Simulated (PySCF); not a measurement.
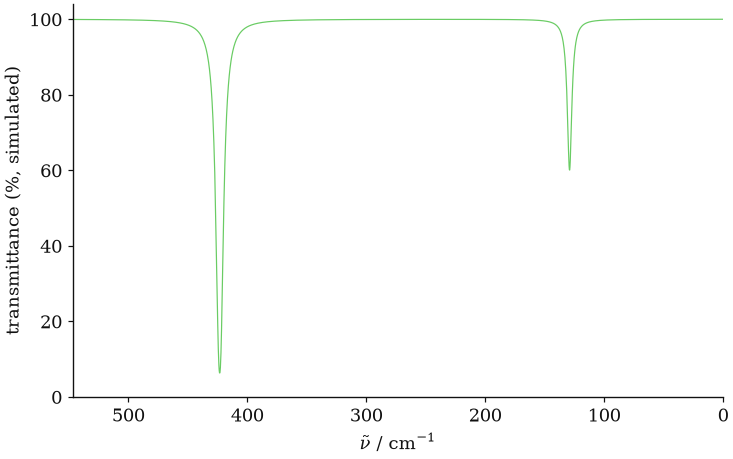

Unscaled harmonic wavenumbers and double-harmonic intensities, B3LYP/def2-SVP (ECP) in PySCF, isolated molecule. Structures are the lowest points that the searches found. Degenerate modes count as one line, with their intensities summed. Lorentzian lines of 4 cm⁻¹ full width. Close modes add up in the curve.

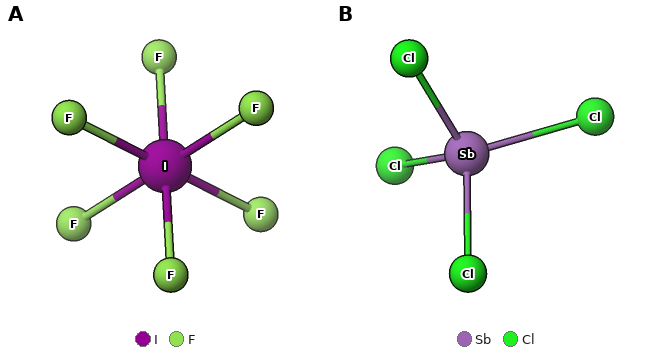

### Which molecule gives this infrared spectrum? The candidates are drawn in the second picture. Charge and spin: A +1 singlet; B +1 singlet.

Structure B, SbCl₄⁺, singlet. It has its most intense lines at 423.2 and 129.1 cm⁻¹.

Note: double-zeta basis on some or all atoms.

Of two of the runs behind this (PySCF; inputs of 5 to 7 atoms), the shorter took 42 s of wall time and the longer 2.6 min, on 2 threads of Arm Neoverse N1. The hosts were shared with other jobs, which can slow a run.
